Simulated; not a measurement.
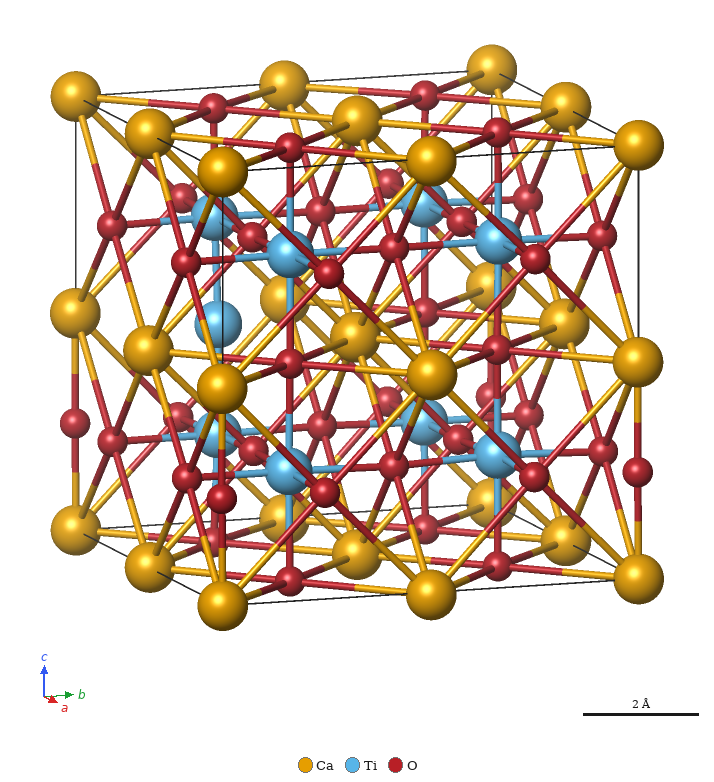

**Figure 1.** The starting structure (ball-and-stick view of the cell of the calculation, seen slightly off an axis).

## Run report: Ca₈Ti₉O₂₄, geometry relaxation (part 1 of 3)

Ca₈Ti₉O₂₄ (defect cell, 41 atoms in the cell), computed with DFT, PBEsol, PAW, plane waves.

Input
```yaml
crystal:
  lattice:
    - [7.682614, 0.000000, 0.000000]
    - [0.000000, 7.682614, 0.000000]
    - [0.000000, 0.000000, 7.682614]
  atoms:
    - { symbol: Ca, position: [0.999192, 0.000784, 0.999691] }
    - { symbol: Ca, position: [0.999708, 0.998915, 0.500014] }
    - { symbol: Ca, position: [0.001943, 0.501085, 0.994173] }
    - { symbol: Ca, position: [0.001610, 0.503002, 0.501175] }
    - { symbol: Ca, position: [0.500181, 0.002026, 0.000850] }
    - { symbol: Ca, position: [0.500633, 0.998125, 0.501278] }
    - { symbol: Ca, position: [0.501091, 0.500009, 0.000091] }
    - { symbol: Ca, position: [0.498881, 0.496135, 0.501192] }
    - { symbol: Ti, position: [0.252525, 0.252236, 0.249493] }
    - { symbol: Ti, position: [0.248728, 0.245854, 0.750164] }
    - { symbol: Ti, position: [0.251113, 0.749114, 0.247316] }
    - { symbol: Ti, position: [0.253934, 0.747978, 0.751168] }
    - { symbol: Ti, position: [0.745689, 0.248599, 0.250380] }
    - { symbol: Ti, position: [0.747704, 0.251824, 0.750618] }
    - { symbol: Ti, position: [0.748356, 0.750386, 0.257670] }
    - { symbol: Ti, position: [0.745190, 0.753120, 0.750614] }
    - { symbol: Ti, position: [0.252049, 0.253723, 0.503099] }
    - { symbol: O, position: [0.244511, 0.245486, 0.999894] }
    - { symbol: O, position: [0.246844, 0.753005, 0.998672] }
    - { symbol: O, position: [0.250413, 0.751244, 0.499823] }
    - { symbol: O, position: [0.749527, 0.250541, 0.996925] }
    - { symbol: O, position: [0.751120, 0.250367, 0.499376] }
    - { symbol: O, position: [0.747121, 0.751190, 0.000699] }
    - { symbol: O, position: [0.755887, 0.746592, 0.501853] }
    - { symbol: O, position: [0.000356, 0.246143, 0.245272] }
    - { symbol: O, position: [0.003718, 0.254611, 0.750202] }
    - { symbol: O, position: [0.995596, 0.751143, 0.249449] }
    - { symbol: O, position: [0.997914, 0.752922, 0.752385] }
    - { symbol: O, position: [0.495673, 0.252340, 0.253355] }
    - { symbol: O, position: [0.502854, 0.247034, 0.747692] }
    - { symbol: O, position: [0.498948, 0.743423, 0.249939] }
    - { symbol: O, position: [0.496458, 0.752895, 0.750915] }
    - { symbol: O, position: [0.252177, 0.999576, 0.247612] }
    - { symbol: O, position: [0.248162, 0.999650, 0.744755] }
    - { symbol: O, position: [0.248314, 0.503884, 0.252545] }
    - { symbol: O, position: [0.248900, 0.499958, 0.747416] }
    - { symbol: O, position: [0.751423, 0.002268, 0.250457] }
    - { symbol: O, position: [0.750101, 0.000564, 0.747463] }
    - { symbol: O, position: [0.749495, 0.500060, 0.247182] }
    - { symbol: O, position: [0.749057, 0.500766, 0.750165] }
    - { symbol: O, position: [0.003503, 0.996989, 0.246969] }
  symmetry: { detect: false }
kpoints:
  mp_grid: { grid: [1, 1, 1], shift: [0.25, 0.25, 0.25] }
hamiltonian:
  xc: pbesol
scf:
  occupations: { method: fermi_dirac, width: 0.01 }
relax:
  f_tol: 0.03
  max_steps: 80
  escape_saddle: false
  adjacent_minimum: "off"
output:
  forces: true
  eigenvalues: true
  populations: true
```

Machine: 8 threads of Intel Xeon @ 2.50GHz, 14 GiB of memory available, shared host.

Launch command:
```bash
dft run in.yaml --threads 8 --pin off --max-ram 13300MiB --runs-dir r --events-out ev --progress --plain
```

What the program printed
```
Pseudopotentials: kind: paw
Functional definition: PBEsol
  exchange = pbesol_x
  correlation = pbesol_c
Crystal: 41 atoms, lattice volume = 453.448 Å³
Basis set: ecut = 420 eV, 8829 PW (Γ), exchange–correlation on 108×108×108 points (8 copies of the dense FFT grid, shifted against one another)
Bands: 207, of which v1, the nominal top of the filled ones, is band 166 counted from 1 (165 counted from 0)
Symmetry: 1 space group operations
k-points: 1
Non-local potential: Ca, projectors of the file, l = 0: 3, l = 1: 2, l = 2: 2
Non-local potential: Ti, projectors of the file, l = 0: 3, l = 1: 2, l = 2: 3, l = 3: 1
Non-local potential: O, projectors of the file, l = 0: 2, l = 1: 2, l = 2: 1
PAW form: soft (Blöchl's): semilocal exchange-correlation on the pseudo side does not see the compensation charge
PAW frozen core: Ca, regenerated for the run's functional, and the local potential with it (the file was generated under x = pbe(κ = 0.804, μ = 0.2195149727645171), c = pbe(β = 0.06672455060314922))
PAW frozen core: Ti, regenerated for the run's functional, and the local potential with it (the file was generated under x = pbe(κ = 0.804, μ = 0.2195149727645171), c = pbe(β = 0.06672455060314922))
PAW frozen core: O, regenerated for the run's functional, and the local potential with it (the file was generated under x = pbe(κ = 0.804, μ = 0.2195149727645171), c = pbe(β = 0.06672455060314922))
PAW one-centre angular grid: Ca, 110 points (default); XC on 64 Gauss nodes
PAW one-centre angular grid: Ti, 590 points (default); XC on 64 Gauss nodes
PAW one-centre angular grid: O, 110 points (default); XC on 64 Gauss nodes
Initial density: superposition of atomic densities (neutral atoms: chi_scale 0, normalization atom), corrected by the library's trained network
Initial wavefunctions: pseudopotential atomic-orbital guess
Functional: x = pbesol(κ = 0.804, μ = 0.12345679012345678), c = pbesol(β = 0.046)
SCF iter   1: F=—  HF=-50120.486279 eV  |F-HF|=—  |Δ(HF+E_count)|=         —  Δρ=3.76e-2  dr2=1.11e1  ethr=1.77e-3  ⟨swp⟩=6.0  Hψ=885  notcnv=0  defer=12
preconditioner: auto → Resta (q_TF=auto, 2.590 Å⁻¹)  ε∞=5.4  [insulator: Δε(μ)=0.034 eV  Ē_g=13.007 eV  σ=0.010 eV  W_gap=0.69  n_scr=146 (ndim 8)  ℏωp=27.2 eV  f_vac=0.001  D(μ)=52.87/eV (n_scr^D=738)  ε∞_Penn≈5.4]
SCF iter   2: F=—  HF=-50119.901182 eV  |F-HF|=—  |Δ(HF+E_count)|=   5.85e-1  Δρ=1.83e-2  dr2=1.06e0  ethr=1.77e-3  ⟨swp⟩=2.0  Hψ=250  notcnv=0  defer=31
SCF iter   3: F=—  HF=-50119.908271 eV  |F-HF|=—  |Δ(HF+E_count)|=   7.09e-3  Δρ=3.34e-2  dr2=8.11e0  ethr=3.18e-4  ⟨swp⟩=2.0  Hψ=344  notcnv=0  defer=31  recentre
SCF iter   4: F=—  HF=-50119.779744 eV  |F-HF|=—  |Δ(HF+E_count)|=   1.29e-1  Δρ=1.83e-2  dr2=2.59e0  ethr=3.18e-4  ⟨swp⟩=2.0  Hψ=184  notcnv=0  defer=31
SCF iter   5: F=—  HF=-50119.774793 eV  |F-HF|=—  |Δ(HF+E_count)|=   4.95e-3  Δρ=1.41e-2  dr2=1.08e0  ethr=3.18e-4  ⟨swp⟩=2.0  Hψ=247  notcnv=0  defer=31
SCF iter   6: F=—  HF=-50119.763917 eV  |F-HF|=—  |Δ(HF+E_count)|=   1.09e-2  Δρ=8.89e-3  dr2=4.10e-1  ethr=3.18e-4  ⟨swp⟩=1.0  Hψ=176  notcnv=0  defer=31
SCF iter   7: F=—  HF=-50119.757165 eV  |F-HF|=—  |Δ(HF+E_count)|=   6.75e-3  Δρ=6.61e-3  dr2=3.19e-1  ethr=1.24e-4  ⟨swp⟩=1.0  Hψ=176  notcnv=0  defer=31
SCF iter   8: F=—  HF=-50119.755926 eV  |F-HF|=—  |Δ(HF+E_count)|=   1.24e-3  Δρ=5.04e-3  dr2=1.80e-1  ethr=9.62e-5  ⟨swp⟩=1.0  Hψ=176  notcnv=0  defer=31
SCF iter   9: F=—  HF=-50119.754928 eV  |F-HF|=—  |Δ(HF+E_count)|=   9.97e-4  Δρ=2.03e-3  dr2=2.77e-2  ethr=5.43e-5  ⟨swp⟩=1.0  Hψ=176  notcnv=0  defer=31
SCF iter  10: F=—  HF=-50119.754786 eV  |F-HF|=—  |Δ(HF+E_count)|=   1.43e-4  Δρ=1.36e-3  dr2=1.36e-2  ethr=8.36e-6  ⟨swp⟩=1.0  Hψ=176  notcnv=0  defer=31
SCF iter  11: F=—  HF=-50119.753959 eV  |F-HF|=—  |Δ(HF+E_count)|=   8.27e-4  Δρ=5.20e-4  dr2=1.94e-3  ethr=4.10e-6  ⟨swp⟩=1.0  Hψ=207  notcnv=0  defer=31
SCF iter  12: F=—  HF=-50119.753949 eV  |F-HF|=—  |Δ(HF+E_count)|=   1.01e-5  Δρ=9.80e-5  dr2=6.36e-5  ethr=5.85e-7  ⟨swp⟩=1.0  Hψ=176  notcnv=0  defer=31
SCF iter  13: F=-50119.753942 eV  HF=-50119.753948 eV  |F-HF|=6.09e-6  |Δ(HF+E_count)|=   1.30e-6  Δρ=2.70e-5  dr2=6.69e-6  ethr=6.78e-9  ⟨swp⟩=16.0  Hψ=1152  notcnv=0
SCF 1 converged in 13 iterations: F = -50119.753942 eV  dr2 = 6.69e-6
  greatest PAW one-centre occupation: 1.000 electrons in one spin orbital (limit 2), on the Ti atom at site 16 (counted from 0), in its partial waves of l = 1
relax step   1: F+E_penalty+E_count = -50119.75394174 eV  Δ(F+E_penalty+E_count) = +0.000e0 eV  max|allowed force component| = 4.679e0 eV/Å  Δτ_max = 0.0000 Å  (13 SCF iters, dr2 threshold 2.25e-5 eV, accepted)
Initial density: handed on by an earlier stage of this run
Initial wavefunctions: those handed on with the density
SCF iter   1: F=—  HF=-50125.790392 eV  |F-HF|=—  |Δ(HF+E_count)|=         —  Δρ=5.62e-2  dr2=4.22e1  ethr=3.10e-3  ⟨swp⟩=6.0  Hψ=608  notcnv=0
preconditioner: auto → Resta (q_TF=auto, 2.590 Å⁻¹)  ε∞=5.2  [insulator: Δε(μ)=0.110 eV  Ē_g=13.239 eV  σ=0.010 eV  W_gap=0.99  n_scr=146 (ndim 8)  ℏωp=27.2 eV  f_vac=0.000  D(μ)=1.81/eV (n_scr^D=6)  ε∞_Penn≈5.2]
SCF iter   2: F=—  HF=-50124.743562 eV  |F-HF|=—  |Δ(HF+E_count)|=    1.05e0  Δρ=6.87e-2  dr2=3.80e1  ethr=3.10e-3  ⟨swp⟩=3.0  Hψ=378  notcnv=1  defer=31
preconditioner: auto → Kerker (q_TF=auto, 2.590 Å⁻¹)  [metal: Δε(μ)=0.009 eV  Ē_g=13.133 eV  σ=0.010 eV  W_gap=0.22  n_scr=146 (ndim 8)  ℏωp=27.2 eV  f_vac=0.000  D(μ)=100.54/eV (n_scr^D=1934)]
SCF iter   3: F=—  HF=-50123.738806 eV  |F-HF|=—  |Δ(HF+E_count)|=    1.00e0  Δρ=3.54e-2  dr2=1.78e1  ethr=3.10e-3  ⟨swp⟩=3.0  Hψ=196  notcnv=0  defer=31
SCF iter   4: F=—  HF=-50123.134567 eV  |F-HF|=—  |Δ(HF+E_count)|=   6.04e-1  Δρ=3.31e-2  dr2=8.32e0  ethr=3.10e-3  ⟨swp⟩=2.0  Hψ=251  notcnv=0  defer=26
SCF iter   5: F=—  HF=-50123.042140 eV  |F-HF|=—  |Δ(HF+E_count)|=   9.24e-2  Δρ=2.08e-2  dr2=5.24e0  ethr=2.51e-3  ⟨swp⟩=1.0  Hψ=174  notcnv=0  defer=26
relax step   2: F+E_penalty+E_count = -50122.80245331 eV  Δ(F+E_penalty+E_count) = -3.049e0 eV  max|allowed force component| = 2.802e0 eV/Å  Δτ_max = 0.1952 Å  (21 SCF iters, dr2 threshold 1.00e-4 eV, accepted)
preconditioner: auto → Resta (q_TF=auto, 2.590 Å⁻¹)  ε∞=5.3  [insulator: Δε(μ)=0.157 eV  Ē_g=13.202 eV  σ=0.010 eV  W_gap=1.00  n_scr=146 (ndim 8)  ℏωp=27.2 eV  f_vac=0.000  D(μ)=0.16/eV (n_scr^D=0)  ε∞_Penn≈5.3]
relax step   3: F+E_penalty+E_count = -50124.69853807 eV  Δ(F+E_penalty+E_count) = -1.896e0 eV  max|allowed force component| = 2.409e0 eV/Å  Δτ_max = 0.2000 Å  (13 SCF iters, dr2 threshold 1.00e-4 eV, accepted)
preconditioner: auto → Resta (q_TF=auto, 2.590 Å⁻¹)  ε∞=5.3  [insulator: Δε(μ)=0.165 eV  Ē_g=13.167 eV  σ=0.010 eV  W_gap=1.00  n_scr=146 (ndim 8)  ℏωp=27.2 eV  f_vac=0.001  D(μ)=0.11/eV (n_scr^D=0)  ε∞_Penn≈5.3]
relax step   4: F+E_penalty+E_count = -50126.01623878 eV  Δ(F+E_penalty+E_count) = -1.318e0 eV  max|allowed force component| = 1.051e0 eV/Å  Δτ_max = 0.1916 Å  (12 SCF iters, dr2 threshold 1.00e-4 eV, accepted)
preconditioner: auto → Resta (q_TF=auto, 2.590 Å⁻¹)  ε∞=5.3  [insulator: Δε(μ)=0.108 eV  Ē_g=13.161 eV  σ=0.010 eV  W_gap=0.99  n_scr=146 (ndim 8)  ℏωp=27.2 eV  f_vac=0.002  D(μ)=1.80/eV (n_scr^D=6)  ε∞_Penn≈5.3]
relax step   5: F+E_penalty+E_count = -50127.29667216 eV  Δ(F+E_penalty+E_count) = -1.280e0 eV  max|allowed force component| = 1.644e0 eV/Å  Δτ_max = 0.1921 Å  (13 SCF iters, dr2 threshold 1.00e-4 eV, accepted)
preconditioner: auto → Resta (q_TF=auto, 2.590 Å⁻¹)  ε∞=5.3  [insulator: Δε(μ)=0.153 eV  Ē_g=13.070 eV  σ=0.010 eV  W_gap=1.00  n_scr=146 (ndim 8)  ℏωp=27.2 eV  f_vac=0.003  D(μ)=0.19/eV (n_scr^D=0)  ε∞_Penn≈5.3]
relax step   6: F+E_penalty+E_count = -50128.57289937 eV  Δ(F+E_penalty+E_count) = -1.276e0 eV  max|allowed force component| = 1.865e0 eV/Å  Δτ_max = 0.1918 Å  (9 SCF iters, dr2 threshold 1.00e-4 eV, accepted)
preconditioner: auto → Resta (q_TF=auto, 2.590 Å⁻¹)  ε∞=5.4  [insulator: Δε(μ)=0.144 eV  Ē_g=12.986 eV  σ=0.010 eV  W_gap=1.00  n_scr=146 (ndim 8)  ℏωp=27.2 eV  f_vac=0.004  D(μ)=0.30/eV (n_scr^D=0)  ε∞_Penn≈5.4]
relax step   7: F+E_penalty+E_count = -50129.78357340 eV  Δ(F+E_penalty+E_count) = -1.211e0 eV  max|allowed force component| = 1.309e0 eV/Å  Δτ_max = 0.1952 Å  (6 SCF iters, dr2 threshold 1.00e-4 eV, accepted)
preconditioner: auto → Resta (q_TF=auto, 2.590 Å⁻¹)  ε∞=5.4  [insulator: Δε(μ)=0.170 eV  Ē_g=12.975 eV  σ=0.010 eV  W_gap=1.00  n_scr=146 (ndim 8)  ℏωp=27.2 eV  f_vac=0.007  D(μ)=0.08/eV (n_scr^D=0)  ε∞_Penn≈5.4]
relax step   8: F+E_penalty+E_count = -50130.78416323 eV  Δ(F+E_penalty+E_count) = -1.001e0 eV  max|allowed force component| = 1.035e0 eV/Å  Δτ_max = 0.1951 Å  (6 SCF iters, dr2 threshold 1.00e-4 eV, accepted)
preconditioner: auto → Resta (q_TF=auto, 2.590 Å⁻¹)  ε∞=5.4  [insulator: Δε(μ)=0.171 eV  Ē_g=12.988 eV  σ=0.010 eV  W_gap=1.00  n_scr=146 (ndim 8)  ℏωp=27.2 eV  f_vac=0.009  D(μ)=0.08/eV (n_scr^D=0)  ε∞_Penn≈5.4]
relax step   9: F+E_penalty+E_count = -50131.81243323 eV  Δ(F+E_penalty+E_count) = -1.028e0 eV  max|allowed force component| = 1.227e0 eV/Å  Δτ_max = 0.2000 Å  (6 SCF iters, dr2 threshold 1.00e-4 eV, accepted)
preconditioner: auto → Resta (q_TF=auto, 2.590 Å⁻¹)  ε∞=5.4  [insulator: Δε(μ)=0.179 eV  Ē_g=12.988 eV  σ=0.010 eV  W_gap=1.00  n_scr=146 (ndim 8)  ℏωp=27.2 eV  f_vac=0.012  D(μ)=0.05/eV (n_scr^D=0)  ε∞_Penn≈5.4]
relax step  10: F+E_penalty+E_count = -50132.44321981 eV  Δ(F+E_penalty+E_count) = -6.308e-1 eV  max|allowed force component| = 9.095e-1 eV/Å  Δτ_max = 0.1955 Å  (9 SCF iters, dr2 threshold 1.00e-4 eV, accepted)
preconditioner: auto → Resta (q_TF=auto, 2.590 Å⁻¹)  ε∞=5.4  [insulator: Δε(μ)=0.113 eV  Ē_g=12.944 eV  σ=0.010 eV  W_gap=0.99  n_scr=146 (ndim 8)  ℏωp=27.2 eV  f_vac=0.012  D(μ)=1.38/eV (n_scr^D=0)  ε∞_Penn≈5.4]
relax step  11: F+E_penalty+E_count = -50133.01955922 eV  Δ(F+E_penalty+E_count) = -5.763e-1 eV  max|allowed force component| = 8.810e-1 eV/Å  Δτ_max = 0.2000 Å  (9 SCF iters, dr2 threshold 1.00e-4 eV, accepted)
preconditioner: auto → LDOS  [insulator: Δε(μ)=0.057 eV  Ē_g=12.909 eV  σ=0.010 eV  W_gap=0.89  n_scr=146 (ndim 8)  ℏωp=27.2 eV  f_vac=0.010  D(μ)=20.62/eV (n_scr^D=178)  ε∞_Penn≈5.5  β→1.0]
preconditioner: auto → Resta (q_TF=auto, 2.590 Å⁻¹)  ε∞=5.5  [insulator: Δε(μ)=0.143 eV  Ē_g=12.907 eV  σ=0.010 eV  W_gap=1.00  n_scr=146 (ndim 8)  ℏωp=27.2 eV  f_vac=0.010  D(μ)=0.31/eV (n_scr^D=0)  ε∞_Penn≈5.5  β→0.5]
relax step  12: F+E_penalty+E_count = -50133.62823661 eV  Δ(F+E_penalty+E_count) = -6.087e-1 eV  max|allowed force component| = 6.904e-1 eV/Å  Δτ_max = 0.1957 Å  (10 SCF iters, dr2 threshold 1.00e-4 eV, accepted)
preconditioner: auto → Resta (q_TF=auto, 2.590 Å⁻¹)  ε∞=5.5  [insulator: Δε(μ)=0.067 eV  Ē_g=12.884 eV  σ=0.010 eV  W_gap=0.93  n_scr=146 (ndim 8)  ℏωp=27.2 eV  f_vac=0.006  D(μ)=13.31/eV (n_scr^D=80)  ε∞_Penn≈5.5]
```

Run time: the PBEsol relaxation behind this (41 atoms in its input) took 2.1 min of wall time on 8 threads of Intel Xeon Platinum 8259CL. The machine was shared, so the time is rough. The program was a development build.
